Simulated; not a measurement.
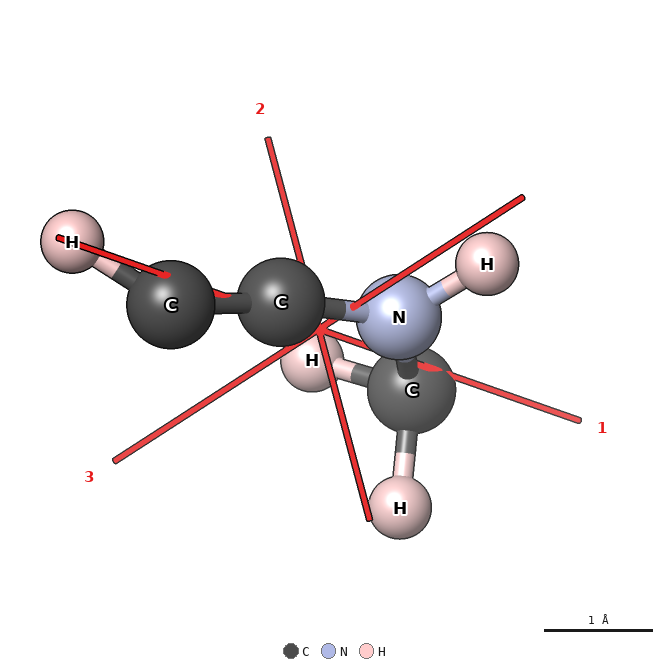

The three principal axes of inertia are drawn and numbered. Depth is shown by fading: the farther an atom, the more it takes the colour of the background. State: charge −1, singlet. The computed structure is the end point of a PBE-D4/def2-SVPD optimisation. No frequency run is at hand to confirm it as a minimum. Masses are those of the most abundant isotopes; constants are for the rigid equilibrium geometry.

### Which line is the a axis (least moment of inertia), which b and which c?

a is line 1, b is line 3, c is line 2; the moments are 13.4, 105, 115 u Å².

### Classify the rotor and give the rotational constants (GHz).

An asymmetric top (C1): A = 37.7, B = 4.79, C = 4.40 GHz. Ray's parameter κ is −0.98, close to the prolate limit.

Time and hardware: the calculation behind this (8 atoms in its input) needed 20 s (wall time) on 2 threads of Arm Neoverse V2. The host was shared with other jobs. The program was a development build.
